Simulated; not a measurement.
## SnHCl$_{4}$F: molecular dynamics (part 1 of 5)

SnHCl$_{4}$F, computed with RKS PBE0-D4/def2-SVP.

It belongs to a series of runs on one base structure; here: dynamics from the highest image of the converged band. Figures and captions count atoms from 1; the log counts them from 0 in places.

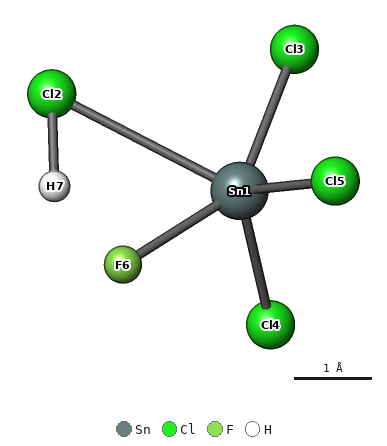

Figure 1. The input geometry (ball-and-stick view, seen at a tilt; atoms are numbered from 1 in the order of the input). Sticks mark near contacts. Bond lengths as drawn: Cl–H 1.38 Å, Cl–Sn 2.32 to 2.78 Å and F–Sn 2.03 Å.

### Input file
```yaml
crystal:
  periodic: [false, false, false]
  atoms:
    - { symbol: Sn, position_ang: [-0.372783, 2.0e-06, -0.160821] }
    - { symbol: Cl, position_ang: [0.042356, -3.5e-05, 2.58341] }
    - { symbol: Cl, position_ang: [1.956347, -5.1e-05, -0.258862] }
    - { symbol: Cl, position_ang: [-0.936546, 1.986804, -1.207439] }
    - { symbol: Cl, position_ang: [-0.936641, -1.986753, -1.207476] }
    - { symbol: F, position_ang: [-2.04819, 3.2e-05, 0.988802] }
    - { symbol: H, position_ang: [-1.276944, 1.0e-06, 2.166689] }
basis:
  gaussian: { orbitals: def2-SVP }
hamiltonian:
  xc: pbe0
  dispersion: d4
md:
  timestep: 0.5
  n_steps: 200
  ensemble: nve
  temperature: 100.0
  initial_velocities: maxwell_boltzmann
  seed: 2579
```

Hardware: 4 threads of Arm Neoverse V1, 24 GiB of memory available, shared host.

Launched with:
```bash
dft run input.yaml --threads 4 --pin off --max-ram 5120MiB --backend cpu --events-out ev --progress --plain --runs-dir out
```

### The program's output
```
Engine: dft, aarch64-unknown-linux-gnu
Functional definition: PBE0
  parameter a = 0.25
  parameter kappa = 0.804
  parameter beta = 0.06672455060314922
  exchange = (1 - a)*pbe_x(kappa = kappa, mu = beta*pi^2/3) + a*exact_x
  correlation = pbe_c(beta = beta)
1241 factors; integrals over basis functions are off by at most 3.0e-4 eV
mean field evaluation 1: about -58619.7226 eV, gradient 3.6e1 eV
mean field evaluation 2: about -58614.9670 eV, gradient 6.5e1 eV
mean field evaluation 4: about -58622.3756 eV, gradient 2.2e0 eV
mean field evaluation 8: about -58622.4480 eV, gradient 7.2e-2 eV
mean field evaluation 16: about -58622.4480 eV, gradient 3.9e-6 eV
mean field -58622.44801317 eV, -2154.3352287614 hartree, gradient 5.6e-6 eV, S^2 0.000000; 0 other end points of the search recorded, 0 dependent functions left out
the calculation of the forces begins
reference -58622.44803983 eV, -2154.3352297413 hartree; 50, 50 occupied and 67, 67 virtual orbitals, 1241 factors
md step     0: t =     0.00 fs  T =   100.0 K  F+E_penalty+E_count = -58622.71007538 eV  E_kin = 0.064630 eV  conserved = -58622.64544538 eV  (30 SCF iters)
these checks for a lower state are left out or cut short: starts, cluster_reference, orbital_swaps, neighbouring_geometries, increment
1241 factors; integrals over basis functions are off by at most 3.0e-4 eV
mean field -58622.44780850 eV, -2154.3352212400 hartree, gradient 2.6e-5 eV, S^2 0.000000; 0 other end points of the search recorded, 0 dependent functions left out
the calculation of the forces begins
reference -58622.44783517 eV, -2154.3352222201 hartree; 50, 50 occupied and 67, 67 virtual orbitals, 1241 factors
md step     1: t =     0.50 fs  T =    99.8 K  F+E_penalty+E_count = -58622.70993286 eV  E_kin = 0.064487 eV  conserved = -58622.64544620 eV  (24 SCF iters)
[... from here on the SCF iterations and repeated set-up lines of each step are left out, up to the last step ...]
md step     2: t =     1.00 fs  T =    99.0 K  F+E_penalty+E_count = -58622.70945451 eV  E_kin = 0.064009 eV  conserved = -58622.64544508 eV  (24 SCF iters)
md step     3: t =     1.50 fs  T =    97.8 K  F+E_penalty+E_count = -58622.70866431 eV  E_kin = 0.063222 eV  conserved = -58622.64544189 eV  (24 SCF iters)
md step     4: t =     2.00 fs  T =    96.2 K  F+E_penalty+E_count = -58622.70761806 eV  E_kin = 0.062181 eV  conserved = -58622.64543689 eV  (24 SCF iters)
md step     5: t =     2.50 fs  T =    94.3 K  F+E_penalty+E_count = -58622.70639899 eV  E_kin = 0.060968 eV  conserved = -58622.64543072 eV  (24 SCF iters)
md step     6: t =     3.00 fs  T =    92.3 K  F+E_penalty+E_count = -58622.70510756 eV  E_kin = 0.059683 eV  conserved = -58622.64542432 eV  (25 SCF iters)
md step     7: t =     3.50 fs  T =    90.4 K  F+E_penalty+E_count = -58622.70384629 eV  E_kin = 0.058427 eV  conserved = -58622.64541883 eV  (26 SCF iters)
md step     8: t =     4.00 fs  T =    88.6 K  F+E_penalty+E_count = -58622.70270217 eV  E_kin = 0.057287 eV  conserved = -58622.64541527 eV  (26 SCF iters)
md step     9: t =     4.50 fs  T =    87.1 K  F+E_penalty+E_count = -58622.70173061 eV  E_kin = 0.056316 eV  conserved = -58622.64541446 eV  (24 SCF iters)
md step    10: t =     5.00 fs  T =    85.9 K  F+E_penalty+E_count = -58622.70094410 eV  E_kin = 0.055528 eV  conserved = -58622.64541654 eV  (24 SCF iters)
md step    11: t =     5.50 fs  T =    84.9 K  F+E_penalty+E_count = -58622.70030968 eV  E_kin = 0.054889 eV  conserved = -58622.64542110 eV  (24 SCF iters)
md step    12: t =     6.00 fs  T =    84.1 K  F+E_penalty+E_count = -58622.69975559 eV  E_kin = 0.054328 eV  conserved = -58622.64542719 eV  (24 SCF iters)
md step    13: t =     6.50 fs  T =    83.2 K  F+E_penalty+E_count = -58622.69918613 eV  E_kin = 0.053753 eV  conserved = -58622.64543354 eV  (24 SCF iters)
md step    14: t =     7.00 fs  T =    82.1 K  F+E_penalty+E_count = -58622.69850142 eV  E_kin = 0.053063 eV  conserved = -58622.64543885 eV  (24 SCF iters)
md step    15: t =     7.50 fs  T =    80.7 K  F+E_penalty+E_count = -58622.69761776 eV  E_kin = 0.052176 eV  conserved = -58622.64544206 eV  (24 SCF iters)
md step    16: t =     8.00 fs  T =    79.0 K  F+E_penalty+E_count = -58622.69648426 eV  E_kin = 0.051042 eV  conserved = -58622.64544257 eV  (25 SCF iters)
md step    17: t =     8.50 fs  T =    76.8 K  F+E_penalty+E_count = -58622.69509263 eV  E_kin = 0.049652 eV  conserved = -58622.64544026 eV  (24 SCF iters)
md step    18: t =     9.00 fs  T =    74.3 K  F+E_penalty+E_count = -58622.69347904 eV  E_kin = 0.048044 eV  conserved = -58622.64543551 eV  (24 SCF iters)
md step    19: t =     9.50 fs  T =    71.6 K  F+E_penalty+E_count = -58622.69171817 eV  E_kin = 0.046289 eV  conserved = -58622.64542909 eV  (24 SCF iters)
md step    20: t =    10.00 fs  T =    68.8 K  F+E_penalty+E_count = -58622.68991159 eV  E_kin = 0.044489 eV  conserved = -58622.64542223 eV  (24 SCF iters)
md step    21: t =    10.50 fs  T =    66.2 K  F+E_penalty+E_count = -58622.68817132 eV  E_kin = 0.042756 eV  conserved = -58622.64541546 eV  (25 SCF iters)
md step    22: t =    11.00 fs  T =    63.7 K  F+E_penalty+E_count = -58622.68660487 eV  E_kin = 0.041195 eV  conserved = -58622.64540998 eV  (24 SCF iters)
md step    23: t =    11.50 fs  T =    61.7 K  F+E_penalty+E_count = -58622.68529918 eV  E_kin = 0.039893 eV  conserved = -58622.64540654 eV  (21 SCF iters)
md step    24: t =    12.00 fs  T =    60.2 K  F+E_penalty+E_count = -58622.68430905 eV  E_kin = 0.038903 eV  conserved = -58622.64540561 eV  (30 SCF iters)
md step    25: t =    12.50 fs  T =    59.2 K  F+E_penalty+E_count = -58622.68364985 eV  E_kin = 0.038243 eV  conserved = -58622.64540734 eV  (21 SCF iters)
md step    26: t =    13.00 fs  T =    58.6 K  F+E_penalty+E_count = -58622.68329536 eV  E_kin = 0.037884 eV  conserved = -58622.64541137 eV  (24 SCF iters)
md step    27: t =    13.50 fs  T =    58.4 K  F+E_penalty+E_count = -58622.68318181 eV  E_kin = 0.037765 eV  conserved = -58622.64541723 eV  (25 SCF iters)
md step    28: t =    14.00 fs  T =    58.5 K  F+E_penalty+E_count = -58622.68321659 eV  E_kin = 0.037793 eV  conserved = -58622.64542408 eV  (25 SCF iters)
md step    29: t =    14.50 fs  T =    58.6 K  F+E_penalty+E_count = -58622.68329187 eV  E_kin = 0.037861 eV  conserved = -58622.64543086 eV  (24 SCF iters)
md step    30: t =    15.00 fs  T =    58.6 K  F+E_penalty+E_count = -58622.68330113 eV  E_kin = 0.037865 eV  conserved = -58622.64543648 eV  (25 SCF iters)
md step    31: t =    15.50 fs  T =    58.4 K  F+E_penalty+E_count = -58622.68315672 eV  E_kin = 0.037717 eV  conserved = -58622.64543997 eV  (25 SCF iters)
md step    32: t =    16.00 fs  T =    57.8 K  F+E_penalty+E_count = -58622.68280534 eV  E_kin = 0.037365 eV  conserved = -58622.64544057 eV  (24 SCF iters)
md step    33: t =    16.50 fs  T =    56.9 K  F+E_penalty+E_count = -58622.68223910 eV  E_kin = 0.036801 eV  conserved = -58622.64543807 eV  (24 SCF iters)
md step    34: t =    17.00 fs  T =    55.8 K  F+E_penalty+E_count = -58622.68149876 eV  E_kin = 0.036066 eV  conserved = -58622.64543282 eV  (24 SCF iters)
md step    35: t =    17.50 fs  T =    54.5 K  F+E_penalty+E_count = -58622.68066802 eV  E_kin = 0.035242 eV  conserved = -58622.64542576 eV  (24 SCF iters)
md step    36: t =    18.00 fs  T =    53.3 K  F+E_penalty+E_count = -58622.67985856 eV  E_kin = 0.034440 eV  conserved = -58622.64541817 eV  (25 SCF iters)
md step    37: t =    18.50 fs  T =    52.3 K  F+E_penalty+E_count = -58622.67918876 eV  E_kin = 0.033777 eV  conserved = -58622.64541178 eV  (24 SCF iters)
md step    38: t =    19.00 fs  T =    51.6 K  F+E_penalty+E_count = -58622.67875907 eV  E_kin = 0.033351 eV  conserved = -58622.64540787 eV  (24 SCF iters)
md step    39: t =    19.50 fs  T =    51.4 K  F+E_penalty+E_count = -58622.67863118 eV  E_kin = 0.033224 eV  conserved = -58622.64540726 eV  (24 SCF iters)
md step    40: t =    20.00 fs  T =    51.7 K  F+E_penalty+E_count = -58622.67881478 eV  E_kin = 0.033405 eV  conserved = -58622.64541012 eV  (24 SCF iters)
md step    41: t =    20.50 fs  T =    52.4 K  F+E_penalty+E_count = -58622.67926536 eV  E_kin = 0.033850 eV  conserved = -58622.64541567 eV  (25 SCF iters)
md step    42: t =    21.00 fs  T =    53.3 K  F+E_penalty+E_count = -58622.67989419 eV  E_kin = 0.034471 eV  conserved = -58622.64542295 eV  (26 SCF iters)
md step    43: t =    21.50 fs  T =    54.4 K  F+E_penalty+E_count = -58622.68058569 eV  E_kin = 0.035155 eV  conserved = -58622.64543046 eV  (25 SCF iters)
md step    44: t =    22.00 fs  T =    55.4 K  F+E_penalty+E_count = -58622.68122010 eV  E_kin = 0.035783 eV  conserved = -58622.64543683 eV  (25 SCF iters)
md step    45: t =    22.50 fs  T =    56.1 K  F+E_penalty+E_count = -58622.68169448 eV  E_kin = 0.036253 eV  conserved = -58622.64544109 eV  (25 SCF iters)
md step    46: t =    23.00 fs  T =    56.5 K  F+E_penalty+E_count = -58622.68193861 eV  E_kin = 0.036496 eV  conserved = -58622.64544265 eV  (25 SCF iters)
md step    47: t =    23.50 fs  T =    56.4 K  F+E_penalty+E_count = -58622.68192354 eV  E_kin = 0.036482 eV  conserved = -58622.64544163 eV  (25 SCF iters)
md step    48: t =    24.00 fs  T =    56.0 K  F+E_penalty+E_count = -58622.68166185 eV  E_kin = 0.036223 eV  conserved = -58622.64543839 eV  (25 SCF iters)
md step    49: t =    24.50 fs  T =    55.3 K  F+E_penalty+E_count = -58622.68120183 eV  E_kin = 0.035768 eV  conserved = -58622.64543359 eV  (29 SCF iters)
md step    50: t =    25.00 fs  T =    54.4 K  F+E_penalty+E_count = -58622.68061713 eV  E_kin = 0.035189 eV  conserved = -58622.64542802 eV  (25 SCF iters)
md step    51: t =    25.50 fs  T =    53.5 K  F+E_penalty+E_count = -58622.67999442 eV  E_kin = 0.034572 eV  conserved = -58622.64542246 eV  (25 SCF iters)
md step    52: t =    26.00 fs  T =    52.6 K  F+E_penalty+E_count = -58622.67942116 eV  E_kin = 0.034004 eV  conserved = -58622.64541756 eV  (25 SCF iters)
md step    53: t =    26.50 fs  T =    51.9 K  F+E_penalty+E_count = -58622.67897484 eV  E_kin = 0.033561 eV  conserved = -58622.64541383 eV  (25 SCF iters)
md step    54: t =    27.00 fs  T =    51.5 K  F+E_penalty+E_count = -58622.67871472 eV  E_kin = 0.033303 eV  conserved = -58622.64541160 eV  (25 SCF iters)
md step    55: t =    27.50 fs  T =    51.5 K  F+E_penalty+E_count = -58622.67867636 eV  E_kin = 0.033265 eV  conserved = -58622.64541105 eV  (25 SCF iters)
md step    56: t =    28.00 fs  T =    51.8 K  F+E_penalty+E_count = -58622.67886899 eV  E_kin = 0.033457 eV  conserved = -58622.64541211 eV  (24 SCF iters)
md step    57: t =    28.50 fs  T =    52.4 K  F+E_penalty+E_count = -58622.67927569 eV  E_kin = 0.033861 eV  conserved = -58622.64541463 eV  (25 SCF iters)
md step    58: t =    29.00 fs  T =    53.3 K  F+E_penalty+E_count = -58622.67985605 eV  E_kin = 0.034438 eV  conserved = -58622.64541835 eV  (24 SCF iters)
md step    59: t =    29.50 fs  T =    54.4 K  F+E_penalty+E_count = -58622.68055095 eV  E_kin = 0.035128 eV  conserved = -58622.64542283 eV  (25 SCF iters)
md step    60: t =    30.00 fs  T =    55.5 K  F+E_penalty+E_count = -58622.68128944 eV  E_kin = 0.035862 eV  conserved = -58622.64542756 eV  (25 SCF iters)
md step    61: t =    30.50 fs  T =    56.6 K  F+E_penalty+E_count = -58622.68199707 eV  E_kin = 0.036565 eV  conserved = -58622.64543197 eV  (24 SCF iters)
md step    62: t =    31.00 fs  T =    57.5 K  F+E_penalty+E_count = -58622.68260538 eV  E_kin = 0.037170 eV  conserved = -58622.64543556 eV  (25 SCF iters)
md step    63: t =    31.50 fs  T =    58.2 K  F+E_penalty+E_count = -58622.68306109 eV  E_kin = 0.037624 eV  conserved = -58622.64543755 eV  (25 SCF iters)
md step    64: t =    32.00 fs  T =    58.6 K  F+E_penalty+E_count = -58622.68333550 eV  E_kin = 0.037898 eV  conserved = -58622.64543764 eV  (25 SCF iters)
md step    65: t =    32.50 fs  T =    58.8 K  F+E_penalty+E_count = -58622.68343059 eV  E_kin = 0.037995 eV  conserved = -58622.64543561 eV  (25 SCF iters)
md step    66: t =    33.00 fs  T =    58.7 K  F+E_penalty+E_count = -58622.68338184 eV  E_kin = 0.037950 eV  conserved = -58622.64543160 eV  (25 SCF iters)
md step    67: t =    33.50 fs  T =    58.5 K  F+E_penalty+E_count = -58622.68325595 eV  E_kin = 0.037830 eV  conserved = -58622.64542609 eV  (25 SCF iters)
md step    68: t =    34.00 fs  T =    58.4 K  F+E_penalty+E_count = -58622.68314269 eV  E_kin = 0.037723 eV  conserved = -58622.64541994 eV  (25 SCF iters)
md step    69: t =    34.50 fs  T =    58.4 K  F+E_penalty+E_count = -58622.68314125 eV  E_kin = 0.037727 eV  conserved = -58622.64541414 eV  (25 SCF iters)
md step    70: t =    35.00 fs  T =    58.7 K  F+E_penalty+E_count = -58622.68334335 eV  E_kin = 0.037933 eV  conserved = -58622.64540998 eV  (25 SCF iters)
md step    71: t =    35.50 fs  T =    59.4 K  F+E_penalty+E_count = -58622.68381488 eV  E_kin = 0.038407 eV  conserved = -58622.64540835 eV  (25 SCF iters)
md step    72: t =    36.00 fs  T =    60.6 K  F+E_penalty+E_count = -58622.68458140 eV  E_kin = 0.039172 eV  conserved = -58622.64540978 eV  (24 SCF iters)
md step    73: t =    36.50 fs  T =    62.2 K  F+E_penalty+E_count = -58622.68561999 eV  E_kin = 0.040206 eV  conserved = -58622.64541420 eV  (29 SCF iters)
md step    74: t =    37.00 fs  T =    64.1 K  F+E_penalty+E_count = -58622.68686020 eV  E_kin = 0.041439 eV  conserved = -58622.64542104 eV  (24 SCF iters)
md step    75: t =    37.50 fs  T =    66.2 K  F+E_penalty+E_count = -58622.68819407 eV  E_kin = 0.042765 eV  conserved = -58622.64542912 eV  (24 SCF iters)
md step    76: t =    38.00 fs  T =    68.2 K  F+E_penalty+E_count = -58622.68949389 eV  E_kin = 0.044057 eV  conserved = -58622.64543710 eV  (24 SCF iters)
md step    77: t =    38.50 fs  T =    69.9 K  F+E_penalty+E_count = -58622.69063351 eV  E_kin = 0.045190 eV  conserved = -58622.64544383 eV  (25 SCF iters)
md step    78: t =    39.00 fs  T =    71.3 K  F+E_penalty+E_count = -58622.69150861 eV  E_kin = 0.046061 eV  conserved = -58622.64544796 eV  (25 SCF iters)
md step    79: t =    39.50 fs  T =    72.1 K  F+E_penalty+E_count = -58622.69205397 eV  E_kin = 0.046605 eV  conserved = -58622.64544908 eV  (24 SCF iters)
md step    80: t =    40.00 fs  T =    72.4 K  F+E_penalty+E_count = -58622.69225210 eV  E_kin = 0.046805 eV  conserved = -58622.64544712 eV  (24 SCF iters)
md step    81: t =    40.50 fs  T =    72.2 K  F+E_penalty+E_count = -58622.69213451 eV  E_kin = 0.046692 eV  conserved = -58622.64544247 eV  (24 SCF iters)
md step    82: t =    41.00 fs  T =    71.7 K  F+E_penalty+E_count = -58622.69177512 eV  E_kin = 0.046339 eV  conserved = -58622.64543600 eV  (24 SCF iters)
md step    83: t =    41.50 fs  T =    70.9 K  F+E_penalty+E_count = -58622.69127714 eV  E_kin = 0.045848 eV  conserved = -58622.64542869 eV  (24 SCF iters)
md step    84: t =    42.00 fs  T =    70.1 K  F+E_penalty+E_count = -58622.69075638 eV  E_kin = 0.045335 eV  conserved = -58622.64542177 eV  (25 SCF iters)
md step    85: t =    42.50 fs  T =    69.5 K  F+E_penalty+E_count = -58622.69032218 eV  E_kin = 0.044906 eV  conserved = -58622.64541616 eV  (25 SCF iters)
md step    86: t =    43.00 fs  T =    69.1 K  F+E_penalty+E_count = -58622.69006041 eV  E_kin = 0.044647 eV  conserved = -58622.64541323 eV  (25 SCF iters)
md step    87: t =    43.50 fs  T =    69.0 K  F+E_penalty+E_count = -58622.69001717 eV  E_kin = 0.044604 eV  conserved = -58622.64541335 eV  (25 SCF iters)
md step    88: t =    44.00 fs  T =    69.3 K  F+E_penalty+E_count = -58622.69018987 eV  E_kin = 0.044773 eV  conserved = -58622.64541672 eV  (24 SCF iters)
md step    89: t =    44.50 fs  T =    69.8 K  F+E_penalty+E_count = -58622.69052401 eV  E_kin = 0.045101 eV  conserved = -58622.64542316 eV  (24 SCF iters)
md step    90: t =    45.00 fs  T =    70.4 K  F+E_penalty+E_count = -58622.69091816 eV  E_kin = 0.045486 eV  conserved = -58622.64543176 eV  (24 SCF iters)
md step    91: t =    45.50 fs  T =    70.9 K  F+E_penalty+E_count = -58622.69123839 eV  E_kin = 0.045797 eV  conserved = -58622.64544110 eV  (25 SCF iters)
md step    92: t =    46.00 fs  T =    71.0 K  F+E_penalty+E_count = -58622.69134079 eV  E_kin = 0.045891 eV  conserved = -58622.64544939 eV  (25 SCF iters)
md step    93: t =    46.50 fs  T =    70.6 K  F+E_penalty+E_count = -58622.69110012 eV  E_kin = 0.045645 eV  conserved = -58622.64545469 eV  (25 SCF iters)
md step    94: t =    47.00 fs  T =    69.6 K  F+E_penalty+E_count = -58622.69044004 eV  E_kin = 0.044984 eV  conserved = -58622.64545567 eV  (24 SCF iters)
md step    95: t =    47.50 fs  T =    67.9 K  F+E_penalty+E_count = -58622.68935654 eV  E_kin = 0.043906 eV  conserved = -58622.64545094 eV  (25 SCF iters)
md step    96: t =    48.00 fs  T =    65.7 K  F+E_penalty+E_count = -58622.68793134 eV  E_kin = 0.042490 eV  conserved = -58622.64544123 eV  (24 SCF iters)
md step    97: t =    48.50 fs  T =    63.3 K  F+E_penalty+E_count = -58622.68632302 eV  E_kin = 0.040895 eV  conserved = -58622.64542829 eV  (29 SCF iters)
md step    98: t =    49.00 fs  T =    60.8 K  F+E_penalty+E_count = -58622.68473825 eV  E_kin = 0.039323 eV  conserved = -58622.64541509 eV  (24 SCF iters)
md step    99: t =    49.50 fs  T =    58.8 K  F+E_penalty+E_count = -58622.68338546 eV  E_kin = 0.037980 eV  conserved = -58622.64540502 eV  (25 SCF iters)
md step   100: t =    50.00 fs  T =    57.3 K  F+E_penalty+E_count = -58622.68242273 eV  E_kin = 0.037022 eV  conserved = -58622.64540083 eV  (25 SCF iters)
md step   101: t =    50.50 fs  T =    56.5 K  F+E_penalty+E_count = -58622.68191508 eV  E_kin = 0.036511 eV  conserved = -58622.64540390 eV  (25 SCF iters)
md step   102: t =    51.00 fs  T =    56.3 K  F+E_penalty+E_count = -58622.68181493 eV  E_kin = 0.036402 eV  conserved = -58622.64541334 eV  (24 SCF iters)
md step   103: t =    51.50 fs  T =    56.5 K  F+E_penalty+E_count = -58622.68197437 eV  E_kin = 0.036548 eV  conserved = -58622.64542666 eV  (24 SCF iters)
md step   104: t =    52.00 fs  T =    56.9 K  F+E_penalty+E_count = -58622.68218459 eV  E_kin = 0.036744 eV  conserved = -58622.64544028 eV  (24 SCF iters)
md step   105: t =    52.50 fs  T =    56.9 K  F+E_penalty+E_count = -58622.68223182 eV  E_kin = 0.036781 eV  conserved = -58622.64545064 eV  (24 SCF iters)
md step   106: t =    53.00 fs  T =    56.5 K  F+E_penalty+E_count = -58622.68195283 eV  E_kin = 0.036498 eV  conserved = -58622.64545522 eV  (24 SCF iters)
md step   107: t =    53.50 fs  T =    55.4 K  F+E_penalty+E_count = -58622.68127468 eV  E_kin = 0.035822 eV  conserved = -58622.64545306 eV  (24 SCF iters)
md step   108: t =    54.00 fs  T =    53.8 K  F+E_penalty+E_count = -58622.68023027 eV  E_kin = 0.034785 eV  conserved = -58622.64544487 eV  (24 SCF iters)
md step   109: t =    54.50 fs  T =    51.9 K  F+E_penalty+E_count = -58622.67894792 eV  E_kin = 0.033515 eV  conserved = -58622.64543264 eV  (25 SCF iters)
md step   110: t =    55.00 fs  T =    49.8 K  F+E_penalty+E_count = -58622.67762024 eV  E_kin = 0.032201 eV  conserved = -58622.64541910 eV  (25 SCF iters)
md step   111: t =    55.50 fs  T =    48.0 K  F+E_penalty+E_count = -58622.67646087 eV  E_kin = 0.031054 eV  conserved = -58622.64540696 eV  (24 SCF iters)
md step   112: t =    56.00 fs  T =    46.8 K  F+E_penalty+E_count = -58622.67565954 eV  E_kin = 0.030261 eV  conserved = -58622.64539901 eV  (24 SCF iters)
md step   113: t =    56.50 fs  T =    46.3 K  F+E_penalty+E_count = -58622.67534184 eV  E_kin = 0.029945 eV  conserved = -58622.64539677 eV  (24 SCF iters)
```

Cost: the PBE0-D4/def2-SVP dynamics run behind this (7 atoms in its input) took 8.6 min of wall time on 4 threads of Arm Neoverse V1. The machine was shared, so the time is rough. The program was a development build.
